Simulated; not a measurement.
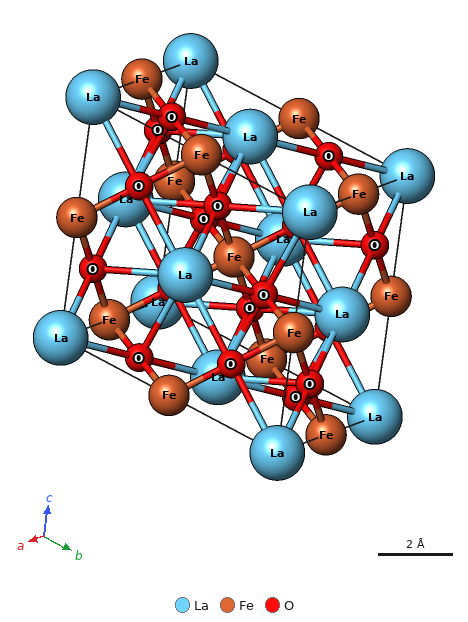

Figure 1. The structure (ball-and-stick view of the cell of the calculation, seen slightly off an axis). An atom can appear more than once, as a periodic image.

# LaFeO₃: single-point calculation (part 1 of 2)

System: LaFeO₃ (20 atoms in the cell).
Method: DFT, PBE, plane waves, PAW, spin-polarised.

The structure was built on a prototype by a generator; it need not be a known phase.

## Input
```yaml
crystal:
  lattice:
    - [-3.8599296732, 3.8599296732, 3.8599296732]
    - [3.8599296732, -3.8599296732, 3.8599296732]
    - [3.8599296732, 3.8599296732, -3.8599296732]
  atoms:
    - { symbol: La, position: [0.5, 0.0, 0.5] }
    - { symbol: La, position: [0.0, 0.5, 0.5] }
    - { symbol: La, position: [0.0, 0.0, 0.0] }
    - { symbol: La, position: [0.5, 0.5, 0.0] }
    - { symbol: Fe, position: [0.5, 0.5, 0.5], spin: 2.63 }
    - { symbol: Fe, position: [0.0, 0.0, 0.5], spin: 2.63 }
    - { symbol: Fe, position: [0.0, 0.5, 0.0], spin: 2.63 }
    - { symbol: Fe, position: [0.5, 0.0, 0.0], spin: 2.63 }
    - { symbol: O, position: [0.5, 0.25, 0.25] }
    - { symbol: O, position: [0.0, 0.75, 0.25] }
    - { symbol: O, position: [0.0, 0.25, 0.75] }
    - { symbol: O, position: [0.5, 0.75, 0.75] }
    - { symbol: O, position: [0.75, 0.75, 0.5] }
    - { symbol: O, position: [0.25, 0.25, 0.5] }
    - { symbol: O, position: [0.25, 0.75, 0.0] }
    - { symbol: O, position: [0.75, 0.25, 0.0] }
    - { symbol: O, position: [0.75, 0.5, 0.75] }
    - { symbol: O, position: [0.25, 0.0, 0.75] }
    - { symbol: O, position: [0.25, 0.5, 0.25] }
    - { symbol: O, position: [0.75, 0.0, 0.25] }
basis:
  ecutwfc: 420
  xc_grid: 2
  ecutrho_ratio: 4
kpoints:
  mp_grid: { grid: [4, 4, 4], shift: [0.5, 0.5, 0.5] }
hamiltonian:
  xc: pbe
scf:
  occupations: { method: methfessel_paxton, width: 0.3 }
  lower_state_search: "off"
  initial_density: { chi_scale: 0.3 }
output:
  forces: true
  eigenvalues: true
  stress: true
magnetization:
  spin_polarized: true
```

Machine: 8 threads of Arm Neoverse V2, 24 GiB of memory available, shared host.

Run as:
```bash
dft run input.yaml --threads 8 --pin off --max-ram 14336MiB --backend cpu --events-out ev --progress --plain --runs-dir out
```

## What the program printed
```
Engine: dft, aarch64-unknown-linux-gnu
Pseudopotentials: kind: paw
Pseudopotential: La, paw, valence charge 11, recommended cutoff 420 eV (normal), La.paw
Pseudopotential: Fe, paw, valence charge 16, recommended cutoff 420 eV (normal), Fe.paw
Pseudopotential: O, paw, valence charge 6, recommended cutoff 420 eV (normal), O.paw
Functional definition: PBE
  parameter kappa = 0.804
  parameter beta = 0.06672455060314922
  exchange = pbe_x(kappa = kappa, mu = beta*pi^2/3)
  correlation = pbe_c(beta = beta)
Crystal: 20 atoms, lattice volume = 230.037 Å³
Basis set: ecut = 420 eV, 4537 PW (Γ), exchange–correlation on 90×90×90 points (8 copies of the dense FFT grid, shifted against one another)
Bands: 116, of which v1, the nominal top of the filled ones, is band 90 counted from 1 (89 counted from 0)
Symmetry: 192 space group operations
Space group: Pm-3m (ITA 221), of the structure as read, at distance tolerance 6.1e-5 Å
Magnetic group: BNS 221.92 (UNI 1594), of the structure as read, at distance tolerance 6.1e-5 Å
k-points: 6 of 64
Non-local potential: La, projectors of the file, l = 0: 3, l = 1: 2, l = 2: 2, l = 3: 3
Non-local potential: Fe, projectors of the file, l = 0: 3, l = 1: 2, l = 2: 3, l = 3: 1
Non-local potential: O, projectors of the file, l = 0: 2, l = 1: 2, l = 2: 1
PAW form: soft (Blöchl's): semilocal exchange-correlation on the pseudo side does not see the compensation charge
PAW one-centre angular grid: La, 590 points (default); XC on 64 Gauss nodes
PAW one-centre angular grid: Fe, 590 points (default); XC on 64 Gauss nodes
PAW one-centre angular grid: O, 110 points (default); XC on 64 Gauss nodes
Initial density: superposition of atomic densities (chi_scale 0.3, normalization cell, long waves kept (reshape's long-wave potential 0.00 eV rms))
Starting moments: Σ|m| = 10.52 μB on 4 of 20 sites
Initial wavefunctions: pseudopotential atomic-orbital guess
Functional: x = pbe(κ = 0.804, μ = 0.2195149727645171), c = pbe(β = 0.06672455060314922)
SCF iter   1: F=—  HF=-50177.189599 eV  |F-HF|=—  |Δ(HF+E_count)|=         —  Δρ=7.89e-1 (↑7.42e-1 ↓7.89e-1)  dr2=6.99e3  dr2_m=2.51e1  M=1.352 μB ∫|m|=3.226 μB  β_m=0.30  ethr=3.10e-3  ⟨swp⟩=5.1  Hψ=4909  notcnv=0
preconditioner: auto → Kerker (q_TF=auto, 2.619 Å⁻¹)  [metal: Δε(μ)=0.018 eV  Ē_g=8.576 eV  σ=0.300 eV  W_gap=0.05  n_scr=78 (ndim 8)  ℏωp=29.0 eV  f_vac=0.000  D(μ)=67.73/eV (n_scr^D=1504)]
spin=Collinear: Kerker preconditioning applied to the charge; magnetization (m = ρ↑ − ρ↓) channel mixes plain (no charge-response kernel on spin).
SCF iter   2: F=—  HF=-49829.845751 eV  |F-HF|=—  |Δ(HF+E_count)|=    3.47e2  S|Δr|=    0.00e0  Δρ=1.71e-1 (↑1.67e-1 ↓1.71e-1)  dr2=1.77e2  dr2_m=1.02e0  M=9.906 μB ∫|m|=9.987 μB  β_m=1.00  ethr=3.10e-3  ⟨swp⟩=7.2  Hψ=6912  notcnv=0  defer=195
SCF iter   3: F=—  HF=-49797.366397 eV  |F-HF|=—  |Δ(HF+E_count)|=    3.25e1  S|Δr|=    0.00e0  Δρ=1.14e-1 (↑1.13e-1 ↓1.14e-1)  dr2=8.56e1  dr2_m=2.97e-1  M=10.793 μB ∫|m|=10.928 μB  β_m=1.00  ethr=3.10e-3  ⟨swp⟩=6.3  Hψ=5075  notcnv=0  defer=168
SCF iter   4: F=—  HF=-49770.101215 eV  |F-HF|=—  |Δ(HF+E_count)|=    2.73e1  S|Δr|=    0.00e0  Δρ=7.20e-2 (↑7.20e-2 ↓7.18e-2)  dr2=3.57e1  dr2_m=2.04e-2  M=10.913 μB ∫|m|=11.090 μB  β_m=0.30  ethr=3.10e-3  ⟨swp⟩=3.6  Hψ=2838  notcnv=0  defer=167
Mixer restart at iter 4: flushing history
spin-set hold released at iteration 4 (site moments contracting): the magnetisation degrees of freedom join the quasi-Newton model from the next iteration; the mixer history was flushed
SCF iter   5: F=—  HF=-49760.696931 eV  |F-HF|=—  |Δ(HF+E_count)|=    9.40e0  S|Δr|=    0.00e0  Δρ=5.40e-2 (↑5.36e-2 ↓5.40e-2)  dr2=1.98e1  dr2_m=5.43e-2  M=11.072 μB ∫|m|=11.270 μB  β_m=0.65  ethr=3.10e-3  ⟨swp⟩=3.1  Hψ=2315  notcnv=0  defer=167
SCF iter   6: F=—  HF=-49748.811363 eV  |F-HF|=—  |Δ(HF+E_count)|=    1.19e1  S|Δr|=    0.00e0  Δρ=7.38e-3 (↑4.81e-3 ↓7.38e-3)  dr2=1.07e-1  dr2_m=3.86e-2  M=11.332 μB ∫|m|=11.697 μB  β_m=0.82  ethr=3.10e-3  ⟨swp⟩=4.9  Hψ=4651  notcnv=0  defer=129
SCF iter   7: F=—  HF=-49748.931728 eV  |F-HF|=—  |Δ(HF+E_count)|=   1.20e-1  S|Δr|=    0.00e0  Δρ=4.59e-3 (↑2.63e-3 ↓4.59e-3)  dr2=9.10e-2  dr2_m=5.79e-3  M=11.372 μB ∫|m|=11.755 μB  β_m=0.82  ethr=5.94e-5  ⟨swp⟩=2.6  Hψ=2823  notcnv=0  defer=140
SCF iter   8: F=—  HF=-49748.921629 eV  |F-HF|=—  |Δ(HF+E_count)|=   1.01e-2  S|Δr|=    0.00e0  Δρ=3.73e-3 (↑3.73e-3 ↓3.67e-3)  dr2=9.18e-2  dr2_m=3.15e-4  M=11.361 μB ∫|m|=11.747 μB  β_m=0.60  ethr=5.06e-5  ⟨swp⟩=2.4  Hψ=2583  notcnv=0  defer=133
SCF iter   9: F=—  HF=-49748.907751 eV  |F-HF|=—  |Δ(HF+E_count)|=   1.39e-2  S|Δr|=    0.00e0  Δρ=1.05e-3 (↑1.05e-3 ↓7.15e-4)  dr2=4.64e-3  dr2_m=1.55e-4  M=11.373 μB ∫|m|=11.772 μB  β_m=0.77  ethr=5.06e-5  ⟨swp⟩=2.0  Hψ=1818  notcnv=0  defer=123
SCF iter  10: F=—  HF=-49748.907681 eV  |F-HF|=—  |Δ(HF+E_count)|=   6.97e-5  S|Δr|=    0.00e0  Δρ=5.52e-4 (↑5.52e-4 ↓3.01e-4)  dr2=1.04e-3  dr2_m=3.86e-5  M=11.379 μB ∫|m|=11.779 μB  β_m=0.77  ethr=2.58e-6  ⟨swp⟩=2.2  Hψ=2147  notcnv=0  defer=122
SCF iter  11: F=—  HF=-49748.907549 eV  |F-HF|=—  |Δ(HF+E_count)|=   1.32e-4  S|Δr|=    0.00e0  Δρ=8.28e-5 (↑5.73e-5 ↓8.28e-5)  dr2=3.67e-5  dr2_m=9.46e-7  M=11.382 μB ∫|m|=11.784 μB  β_m=0.88  ethr=5.79e-7  ⟨swp⟩=2.0  Hψ=2200  notcnv=0  defer=122
SCF iter  12: F=—  HF=-49748.907298 eV  |F-HF|=—  |Δ(HF+E_count)|=   2.51e-4  S|Δr|=    0.00e0  Δρ=3.71e-5 (↑2.94e-5 ↓3.71e-5)  dr2=1.22e-5  dr2_m=5.56e-8  M=11.382 μB ∫|m|=11.785 μB  β_m=0.94  ethr=2.04e-8  ⟨swp⟩=2.0  Hψ=2405  notcnv=0  defer=122
SCF iter  13: F=—  HF=-49748.907298 eV  |F-HF|=—  |Δ(HF+E_count)|=   6.85e-7  S|Δr|=    0.00e0  Δρ=1.16e-5 (↑4.84e-6 ↓1.16e-5)  dr2=3.26e-7  dr2_m=5.46e-8  M=11.382 μB ∫|m|=11.785 μB  β_m=0.97  ethr=6.80e-9  ⟨swp⟩=2.0  Hψ=1880  notcnv=0  defer=122
iter 14 met the thresholds in force, and the SCF goes on: an eigenvalue changes by 0.52 meV, over its tolerance of 0.50 meV (output.eigenvalues, Limitations)
SCF iter  14: F=-49748.907298 eV  HF=-49748.907298 eV  |F-HF|=5.86e-8  |Δ(HF+E_count)|=   6.15e-8  S|Δr|=    0.00e0  Δρ=4.77e-6 (↑2.26e-6 ↓4.77e-6)  dr2=9.55e-8  dr2_m=5.39e-9  M=11.382 μB ∫|m|=11.785 μB  β_m=0.99  ethr=5.56e-11  ⟨swp⟩=13.9  Hψ=7827  notcnv=0
SCF iter  15: F=-49748.907298 eV  HF=-49748.907298 eV  |F-HF|=2.67e-9  |Δ(HF+E_count)|=  1.24e-10  S|Δr|=    0.00e0  Δρ=7.53e-7 (↑6.07e-7 ↓7.53e-7)  dr2=4.20e-9  dr2_m=2.67e-11  M=11.382 μB ∫|m|=11.785 μB  ethr=5.31e-11  ⟨swp⟩=2.7  Hψ=3925  notcnv=0
SCF 1 converged in 15 iterations: F = -49748.907298 eV  dr2 = 4.20e-9
  greatest PAW one-centre occupation: 1.002 electrons in one spin orbital (limit 2), on the Fe atom at site 7 (counted from 0), in its partial waves of l = 1
```

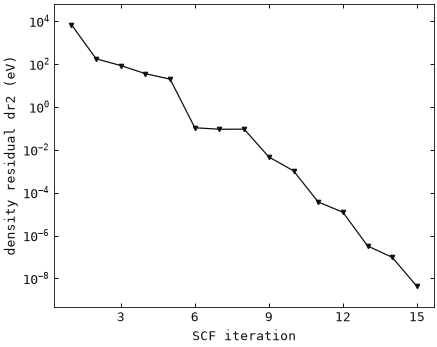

Figure 2. Convergence of the self-consistent field: density residual dr2 against the SCF iteration. The residual falls almost steadily, with no more than small rises.

```
this state was not tested for a lower state beside it, because cold or Methfessel-Paxton smearing, or corrected tetrahedra, fill the levels in a way that the test cannot read (fill_not_monotonic; see scf.lower_state_search)
SCF converged after 15 iterations
an eigenvalue changed by more than its tolerance at an iteration that met the thresholds in force, so the SCF went on 1 time: the last check found none over its tolerance
Magnetization: 11.3820 μB (95.6910 up, 84.3090 down)
Absolute magnetization: 11.8073 μB (∫|ρ↑−ρ↓|, with the PAW one-centre terms)
Spin contamination: 0.1767 ħ² per cell (⟨S²⟩ above its minimum at these occupations)
Per-site moments (μB) at R_I (Å): [(-0.0031178982309520925, 1.1258702593144438), (-0.0031178982309517495, 1.1258702593144438), (-0.003117898230952413, 1.1258702593144438), (-0.0031178982309517243, 1.1258702593144438), (2.3862448021603275, 0.7961104950975), (2.386244802160327, 0.7961104950975), (2.386244802160327, 0.7961104950975), (2.386244802160327, 0.7961104950975), (0.0700677258836414, 0.7961104950975), (0.07006772588364148, 0.7961104950975), (0.07006772588364138, 0.7961104950975), (0.07006772588364131, 0.7961104950975), (0.07006772588364128, 0.7961104950975), (0.07006772588364127, 0.7961104950975), (0.07006772588364131, 0.7961104950975), (0.07006772588364132, 0.7961104950975), (0.07006772588364123, 0.7961104950975), (0.07006772588364124, 0.7961104950975), (0.07006772588364128, 0.7961104950975), (0.07006772588364137, 0.7961104950975)]
Free energy (F): -49748.907298 eV
Harris-Foulkes:  -49748.907298 eV  (|F-HF|=2.67e-9)
Internal energy: -49748.974454 eV  (E = F + TS)
E sigma→0 (E₀):  -49748.924087 eV
Entropy (-TS):   0.067156 eV (3.358 meV/atom)
Fermi energy:    14.627648 eV
--- Per-component energies (eV) ---
  E_band       = -885.353174
  E_kinetic    = 4248.800144
  E_local      = -16135.306956  (includes V_loc(G=0)·N_el)
  E_nonlocal   = 1846.113918
  E_hartree    = 6674.362260
  E_xc         = -1914.513063
  E_vxc        = -2328.246435  (∫ρ·V_xc dr)
  E_paw        = -29023.027433  (= ΣΔE_a)
  E_vpaw       = -1865.480607  (= ΣTr[D̂ρ^β])
  E_aug_tail   = 0.034248  (compensation charges beyond the density's cutoff)
  E_ewald      = -15445.437571
  E_smearing   = 0.067156  (= −TS)
  E_closure    = 0.000000  (closes the sum)
  Σ components = -49748.907298   (vs F -49748.907298, Δ=0.00e0)
```

The run behind this (20 atoms in its input) took 6.8 s of wall time on 8 threads of Arm Neoverse V2. The machine was shared, and the program was a development build.
